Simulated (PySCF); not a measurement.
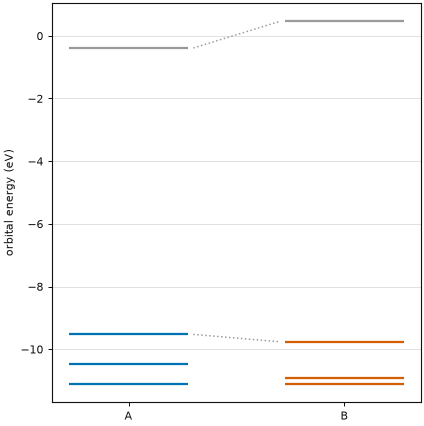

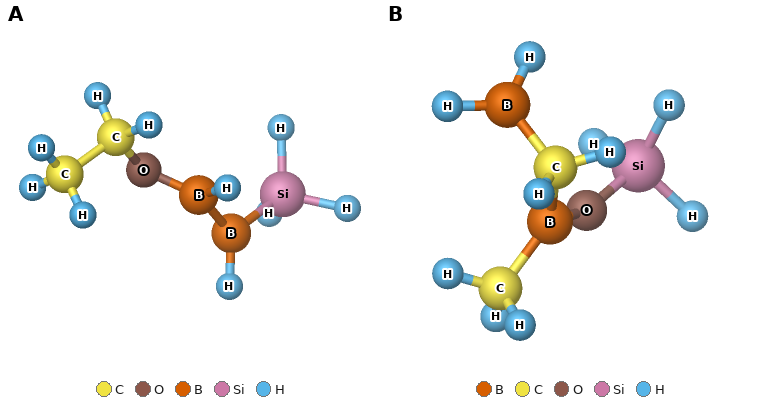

Related molecules: A is C₂H₁₀B₂OSi, SMILES CCOBB[SiH3]; B is C₂H₁₀B₂OSi, SMILES BCB(C)O[SiH3]. Frontier orbital energies, ωB97X-D/def2-SVPD with PySCF 2.14.0, at a GFN2-xTB geometry (no frequency check); drawn are at most three filled levels and, in grey, the LUMO with any level within 0.03 eV of it; dotted lines join the HOMOs and the LUMOs.

Q: What does the change do to the frontier levels?

A: From A to B the HOMO falls by 0.24 eV and the LUMO rises by 0.85 eV, so the separation goes from 9.14 to 10.22 eV.

Caveats, for all or some of the runs: empty levels above zero depend strongly on the basis; one conformer of a flexible molecule; the tight-binding geometry is rougher than a DFT one and adds to the error.

Of two timed runs behind this (TDDFT wB97X-D/def2-SVPD; inputs of 16 atoms), the shorter took 64 s of wall time and the longer 65 s, on one thread of Arm Neoverse N1. The hosts were shared with other jobs.
